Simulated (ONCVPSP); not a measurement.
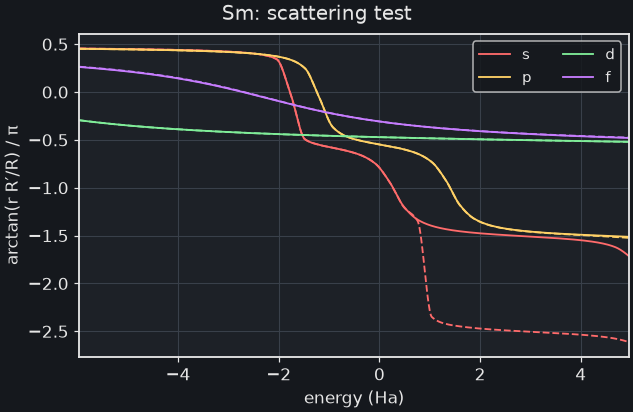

Figure 1. Unwrapped phase arctan(r R′/R) in units of π against energy, all-electron (solid) and pseudo (dashed); the pseudo phase is matched to the all-electron one at the reference energy. Here R(r) is the radial function. A near-vertical step is a level narrower than the spacing of the points behind the curves.

- Range over which the phases agree within 0.05 rad: s: up to about 0.8 Ha; p: over the whole range drawn; d: over the whole range drawn; f: over the whole range drawn.
- Ghost states: Going away from the reference energies, the phases part by more than π/2 in: s at about 0.9 Ha (above its reference energy, pseudo phase lower, at the flagged ghost). Such a step is either a state that only one of the two atoms has or an ordinary level shifted in energy. The separate test gives: GHOST(-) flagged for s at -677.6 eV, p at -359.4 eV; GHOST(+) flagged for s at 24.7 eV. The bound ghosts lie below the range of the plot.

Pseudopotential generation for Sm

- system: samarium (Sm, Z = 62), core [Kr], reference valence 4d10 4f6 5s2 5p6 6s2, valence charge 26.
- method: ONCV potential, PBE, scalar-relativistic, made with ONCVPSP 4.0.1

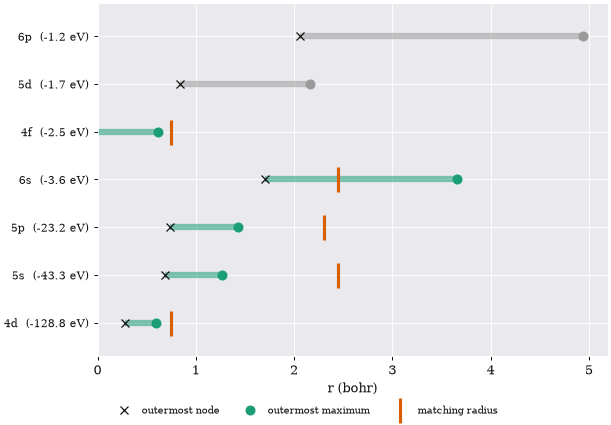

Figure 2. Outer shells of the all-electron reference atom: each bar runs from the outermost node (or the nucleus) to the outermost maximum of u(r); the tick is the radius chosen for the pseudo-wave. Shells without a tick have no pseudo-wave of their own. Levels, nodes and maxima are from ld1.x, scalar-relativistic.

- Radii against the shells: 4d: 0.75 bohr, outside the maximum; 5s: 2.45 bohr, outside the maximum; 5p: 2.30 bohr, outside the maximum; 6s: 2.45 bohr, between node and maximum; 4f: 0.75 bohr, outside the maximum.

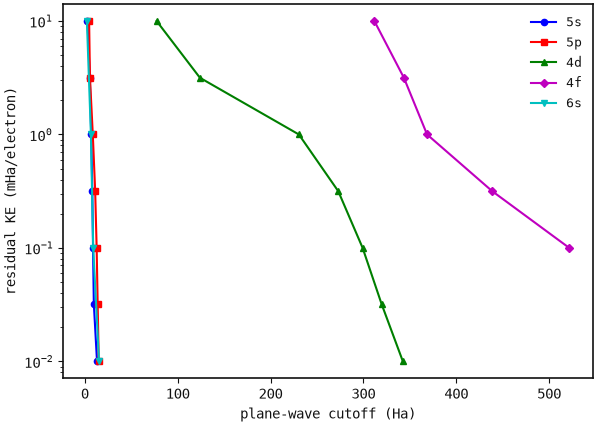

Figure 3. Residual kinetic energy of the pseudo-waves (the first of each channel, and further valence shells) beyond the plane-wave cutoff, as the generator prints it.

- Hardest wave at 1 mHa per electron: 4f, with rc = 0.75 bohr and qcut = 13.9 1/bohr. The optimisation minimises, but can't always remove, the kinetic energy above qcut²/2 = 96.6 Ha, and a larger rc would as a rule soften the wave at some cost in transferability.
- Cutoffs for the occupied states: 369 Ha for 1 mHa and 522 Ha for 0.1 mHa per electron. The first is set by 4f.
- Cutoffs for 1 mHa per electron: 4f: 369 Ha; 4d: 230 Ha; 5p: 8.5 Ha; 5s: 6.8 Ha; 6s: 6.5 Ha. The potential isn't sound: its ghost test gives GHOST(-) flagged for s at -677.6 eV, p at -359.4 eV; GHOST(+) flagged for s at 24.7 eV.

These pictures come from the run below.

### Input file
```
# ATOM AND REFERENCE CONFIGURATION
# atsym  z   nc   nv     iexc    psfile
  Sm 62.00    8    5        4      upf
#
#   n    l    f
    1    0    2.00
    2    0    2.00
    2    1    6.00
    3    0    2.00
    3    1    6.00
    3    2   10.00
    4    0    2.00
    4    1    6.00
    4    2   10.00
    4    3    6.00
    5    0    2.00
    5    1    6.00
    6    0    2.00
#
# PSEUDOPOTENTIAL AND OPTIMIZATION
# lmax
    3
#
#   l,   rc,      ep,       ncon, nbas, qcut
    0    2.45    0.00    4    7    4.50
    1    2.30    0.00    4    7    5.80
    2    0.75    0.00    4    7   12.20
    3    0.75    0.00    4    7   13.90
#
# LOCAL POTENTIAL
# lloc, lpopt,  rc(5),   dvloc0
    4    1    0.55    2.00
#
# VANDERBILT-KLEINMAN-BYLANDER PROJECTORs
# l, nproj, debl
    0    2    2.60
    1    2    1.00
    2    2    0.50
    3    1    2.70
#
# MODEL CORE CHARGE
# icmod, fcfact, rcfact
    3    3.00    1.80
#
# LOG DERIVATIVE ANALYSIS
# epsh1, epsh2, depsh
   -6.00    5.00    0.04
#
# OUTPUT GRID
# rlmax, drl
    6.00    0.01
#
# TEST CONFIGURATIONS
# ncnf
    4
# nvcnf
#   n    l    f
    5
    4    2   10.00
    4    3    6.00
    5    0    2.00
    5    1    6.00
    6    0    1.00
#
    5
    4    2   10.00
    4    3    6.00
    5    0    2.00
    5    1    6.00
    6    0    0.00
#
    5
    4    2   10.00
    4    3    5.00
    5    0    2.00
    5    1    6.00
    6    0    0.00
#
    5
    4    2   10.00
    4    3    4.00
    5    0    2.00
    5    1    6.00
    6    0    0.00
#
```

Command:
```bash
oncvpsp.x < Sm.dat > Sm.out
```

### The program's output (extracts)
```
ONCVPSP  (Optimized Norm-Conservinng Vanderbilt PSeudopotential)
scalar-relativistic version 4.0.1

#   n    l    f        energy (Ha)
    1    0    2.00    -1.7154676E+03
    2    0    2.00    -2.8032244E+02
    2    1    6.00    -2.5004180E+02
    3    0    2.00    -6.1417519E+01
    3    1    6.00    -5.1953107E+01
    3    2   10.00    -3.9146930E+01
    4    0    2.00    -1.2203934E+01
    4    1    6.00    -9.0943445E+00
    4    2   10.00    -4.7332855E+00
    4    3    6.00    -9.0797660E-02
    5    0    2.00    -1.5901297E+00
    5    1    6.00    -8.5372802E-01
    6    0    2.00    -1.3165857E-01

Reference configufation results
  iterations    36
  all-electron total energy (Ha)   -1.04272129D+04

Begin loop to  construct optimized pseudo wave functions
and semi-local pseudopoentials for all angular momenta

Calculating optimized projector #   1

 for l=   0

    Fraction of norm inside rc  0.971478
    Optimizing pswf for qcut=   4.50 a_B^-1,  ecut=  10.10 Ha
    Residual kinetic energy error=  1.67D-05 Ha

    Energy error per electron        Cutoff
         Ha          eV             Ha
         0.01000     0.27211        2.74
         0.00100     0.02721        6.80
         0.00010     0.00272        8.76
         0.00001     0.00027       13.05

Calculating optimized projector #   2

 for l=   0

    Fraction of norm inside rc  0.076178
    Optimizing pswf for qcut=   4.50 a_B^-1,  ecut=  10.10 Ha
    Residual kinetic energy error=  2.97D-05 Ha

    Energy error per electron        Cutoff
         Ha          eV             Ha
         0.01000     0.27211        2.15
         0.00100     0.02721        6.47
         0.00010     0.00272        8.95
         0.00001     0.00027       15.24

   Wellstate for l =  1  n =  6
     eigenvalue =   0.1463
     asymptotic potential =   0.6463
     half-point radius =  5.1837

Calculating optimized projector #   1

 for l=   1

    Fraction of norm inside rc  0.865497
    Optimizing pswf for qcut=   5.80 a_B^-1,  ecut=  16.83 Ha
    Residual kinetic energy error=  1.06D-06 Ha

    Energy error per electron        Cutoff
         Ha          eV             Ha
         0.01000     0.27211        4.54
         0.00100     0.02721        8.50
         0.00010     0.00272       12.65
         0.00001     0.00027       14.90

Calculating optimized projector #   2

 for l=   1

    Fraction of norm inside rc  0.091527
    Optimizing pswf for qcut=   5.80 a_B^-1,  ecut=  16.83 Ha
    Residual kinetic energy error=  2.73D-06 Ha

    Energy error per electron        Cutoff
         Ha          eV             Ha
         0.01000     0.27211        4.02
         0.00100     0.02721        6.06
         0.00010     0.00272       12.68
         0.00001     0.00027       15.59

WARNING wellstate: negative energy specified for n= 5 l=  2
WARNING scattering state with energy  0.25000000
WARNING will be used for the first projector

   Wellstate for l =  2  n =  5
     eigenvalue =   0.2500
     asymptotic potential =   0.7500
     half-point radius =  2.4741

Calculating optimized projector #   1

 for l=   2

    Fraction of norm inside rc  0.666222
    Optimizing pswf for qcut=  12.19 a_B^-1,  ecut=  74.30 Ha
    Residual kinetic energy error=  1.39D-02 Ha

    Energy error per electron        Cutoff
         Ha          eV             Ha
         0.01000     0.27211       77.26
         0.00100     0.02721      230.46
         0.00010     0.00272      299.11
         0.00001     0.00027      342.44

Calculating optimized projector #   2

 for l=   2

    Fraction of norm inside rc  0.044381
    Optimizing pswf for qcut=  12.19 a_B^-1,  ecut=  74.30 Ha
    Residual kinetic energy error=  2.82D-03 Ha

    Energy error per electron        Cutoff
         Ha          eV             Ha
         0.01000     0.27211       64.08
         0.00100     0.02721       81.95
         0.00010     0.00272      137.46
         0.00001     0.00027      242.65

Calculating optimized projector #   1

 for l=   3

    Fraction of norm inside rc  0.413489
    Optimizing pswf for qcut=  13.92 a_B^-1,  ecut=  96.83 Ha
    Residual kinetic energy error=  1.50D-01 Ha

    Energy error per electron        Cutoff
         Ha          eV             Ha
         0.01000     0.27211      311.78
         0.00100     0.02721      368.51
         0.00010     0.00272      521.63

Construct Vanderbilt / Kleinmman-Bylander projectors

B matrix Hermiticity error, ll=   0
   1   2    1.0293E-04

  Orthonormal projector coefficients  2.6371E+01  9.7854E-01

B matrix Hermiticity error, ll=   1
   1   2    8.1554E-05

  Orthonormal projector coefficients  1.5655E+01  6.9541E-01

B matrix Hermiticity error, ll=   2
   1   2    1.4632E-03

  Orthonormal projector coefficients  1.3510E+01  4.4417E+00

Model core correction analysis
  based on d2Exc/dn_idn_j

d2excae - all-electron derivatives

   -3.096309D-02   -2.033421D-02   -6.408964D-03   -3.892609D-03
   -5.095001D-04
   -2.033428D-02   -1.790798D-02   -1.288973D-02   -1.001067D-02
   -1.576874D-03
   -6.408869D-03   -1.288946D-02   -2.569718D-02   -2.238686D-02
   -1.488716D-03
   -3.892573D-03   -1.001041D-02   -2.238681D-02   -2.276851D-02
   -2.631177D-03
   -5.095013D-04   -1.576527D-03   -1.488254D-03   -2.630176D-03
   -2.605317D-02

d2excps - pseudofunction derivatives with no core correction

   -4.480629D-02   -3.016638D-02   -1.349546D-02   -5.473292D-03
   -1.022618D-03
   -3.016667D-02   -2.421096D-02   -1.645097D-02   -1.154519D-02
   -1.791806D-03
   -1.349560D-02   -1.645086D-02   -2.097063D-02   -1.989327D-02
   -1.271756D-03
   -5.473294D-03   -1.154497D-02   -1.989306D-02   -2.231352D-02
   -2.508971D-03
   -1.022634D-03   -1.791461D-03   -1.271299D-03   -2.507968D-03
   -2.603426D-02

rms 2nd derivative error    4.882416E-03

rmatch, rhocmatch    0.4526  104.7451

Teter function model core charge with specified parameters

d2excps - pseudofunction derivatives with core correction

   -3.119996D-02   -2.198514D-02   -1.077676D-02   -4.956250D-03
   -7.895608D-04
   -2.198520D-02   -1.899090D-02   -1.484325D-02   -1.117514D-02
   -1.655627D-03
   -1.077676D-02   -1.484312D-02   -2.039204D-02   -1.968621D-02
   -1.224814D-03
   -4.956237D-03   -1.117491D-02   -1.968599D-02   -2.222275D-02
   -2.493180D-03
   -7.895657D-04   -1.655279D-03   -1.224340D-03   -2.492176D-03
   -2.603034D-02

rms 2nd derivative error    2.008195E-03

Pseudoatom total energy -321.562077

Diagnostic tests using Vanderbilt-Kleinman-Bylander pseudopotentials
  1 or more projectors used as specified by nproj input data

   l    rcore       rmatch      e in        delta e   norm test  slope test

   0   2.4598896   2.5345772  -1.5901297   0.0000006   1.0001090   1.0000999
   0   2.4598896   2.5345772  -0.1316586   0.0000007   1.0000193   1.0000162

   1   2.3032327   2.3731639  -0.8537280  -0.0000008   1.0000859   1.0000907
   1   2.3032327   2.3731639   0.1462720   0.0000041   1.0001925   1.0001925

   2   0.7525155   0.7753635  -4.7332855   0.0000035   1.0004528   1.0005885
   2   0.7525155   0.7753635   0.2500000   0.0002992   1.0009991   1.0009991

   3   0.7525155   0.7753635  -0.0907977   0.0004038   1.0001433   0.9998781

 Testing for bound ghosts
   n   l    E NL Schr. Eq   E Basis Diag.   E Cutoff

       0                      -24.900057     31.56  WARNING - GHOST(-)
   1   0       -1.590129       -1.590041     31.56
   2   0       -0.131658       -0.113115     31.56

       1                      -13.208412     42.13  WARNING - GHOST(-)
   2   1       -0.853729       -0.853669     42.13

   3   2       -4.733282       -4.731862    456.03

   4   3       -0.090394       -0.006220    379.56

 Testing for highly-localized positive-energy ghosts
       l    <radius>/rc     E Basis Diag.   E Cutoff

       0        0.834091        0.906466     31.56  WARNING - GHOST(+)

Test configuration 0

   n   l     f        eae           eps        diff
   1   0  2.0000-1715.46762353
   2   0  2.0000 -280.32244389
   2   1  6.0000 -250.04180156
   3   0  2.0000  -61.41751863
   3   1  6.0000  -51.95310750
   3   2 10.0000  -39.14693041
   4   0  2.0000  -12.20393379
   4   1  6.0000   -9.09434452
   4   2 10.0000   -4.73328547   -4.73328198    3.50D-06
   4   3  6.0000   -0.09079766   -0.09039383    4.04D-04
   5   0  2.0000   -1.59012970   -1.59012906    6.36D-07
   5   1  6.0000   -0.85372802   -0.85372882   -8.01D-07
   6   0  2.0000   -0.13165857   -0.13165787    7.00D-07

    Total energies and differences
      AE_ref= -1.04272129D+04  AE_tst= -1.04272129D+04  dif=  0.00D+00
      PS_ref= -3.21562077D+02  PS_tst= -3.21562077D+02  dif= -8.53D-13
      PSP excitation error=  8.53D-13

Test configuration 1

   n   l     f        eae           eps        diff
   1   0  2.0000-1715.69265027
   2   0  2.0000 -280.54641740
   2   1  6.0000 -250.26591264
   3   0  2.0000  -61.64014715
   3   1  6.0000  -52.17576397
   3   2 10.0000  -39.36971079
   4   0  2.0000  -12.42706189
   4   1  6.0000   -9.31766422
   4   2 10.0000   -4.95690466   -4.95752820   -6.24D-04
   4   3  6.0000   -0.31476968   -0.31476802    1.65D-06
   5   0  2.0000   -1.81649468   -1.81614114    3.54D-04
   5   1  6.0000   -1.07952524   -1.07938862    1.37D-04
   6   0  1.0000   -0.30941415   -0.30937457    3.96D-05

    Total energies and differences
      AE_ref= -1.04272129D+04  AE_tst= -1.04269940D+04  dif=  2.19D-01
      PS_ref= -3.21562077D+02  PS_tst= -3.21343435D+02  dif=  2.19D-01
      PSP excitation error=  3.21D-04

Test configuration 2

   n   l     f        eae           eps        diff
   1   0  2.0000-1715.95786761
   2   0  2.0000 -280.80988781
   2   1  6.0000 -250.52957424
   3   0  2.0000  -61.90160557
   3   1  6.0000  -52.43726111
   3   2 10.0000  -39.63139218
   4   0  2.0000  -12.68914966
   4   1  6.0000   -9.58000331
   4   2 10.0000   -5.21961853   -5.22163441   -2.02D-03
   4   3  6.0000   -0.57733945   -0.57821959   -8.80D-04
   5   0  2.0000   -2.08170370   -2.08099271    7.11D-04
   5   1  6.0000   -1.34253373   -1.34217758    3.56D-04

    Total energies and differences
      AE_ref= -1.04272129D+04  AE_tst= -1.04265864D+04  dif=  6.27D-01
      PS_ref= -3.21562077D+02  PS_tst= -3.20935855D+02  dif=  6.26D-01
      PSP excitation error=  2.92D-04

Test configuration 3

psatom: WARNING lschvkbb convergence error n,l,iter=   4   3   3
ea(ii),et,emin,emax -9.039383E-02 -9.943322E-02 -9.943322E-02 -9.943322E-02
run_config: WARNING for fully non-local PS atom, stg. 1
 WARNING no output for configuration 4

Test configuration 4

psatom: WARNING lschvkbb convergence error n,l,iter=   4   3   3
ea(ii),et,emin,emax -9.039383E-02 -9.943322E-02 -9.943322E-02 -9.943322E-02
run_config: WARNING for fully non-local PS atom, stg. 1
 WARNING no output for configuration 5
```

### Summary

- outcome: generated, with a ghost state
- cutoffs needed: 369 Ha and 522 Ha (the cutoffs at which the residual kinetic energy of the hardest occupied pseudo-wave falls to 1 and 0.1 mHa per electron)
- ghost test: GHOST(-) flagged for s at -677.6 eV, p at -359.4 eV; GHOST(+) flagged for s at 24.7 eV
- configuration tests: 2 of 4 tests not solved
- rms error of d²Exc/dni dnj: 4.88 mHa without and 2.01 mHa with the model core
- largest excitation error among the tests solved: +8.7 meV (all-electron minus pseudo) for 4d10 4f6 5s2 5p6 6s1
- clearest signs, in the scattering phases, of states that the all-electron atom lacks: s near 0.9 Ha
- range over which the phases arctan(r R′/R) at the test radius agree within 0.05 rad (a looser test near the poles than one of phase shifts): s: up to about 0.8 Ha; p: over the whole range computed; d: over the whole range computed; f: over the whole range computed
- hardware: 1 CPU thread, shared host
- wall time: 3.5 s

### Notes

The potential has a bound ghost state, so it can't be used as it stands. Warnings of the program, in the generation or the tests: wellstate: negative energy specified for n= 5 l= 2; psatom: WARNING lschvkbb convergence error n,l,iter= 4 3 3.
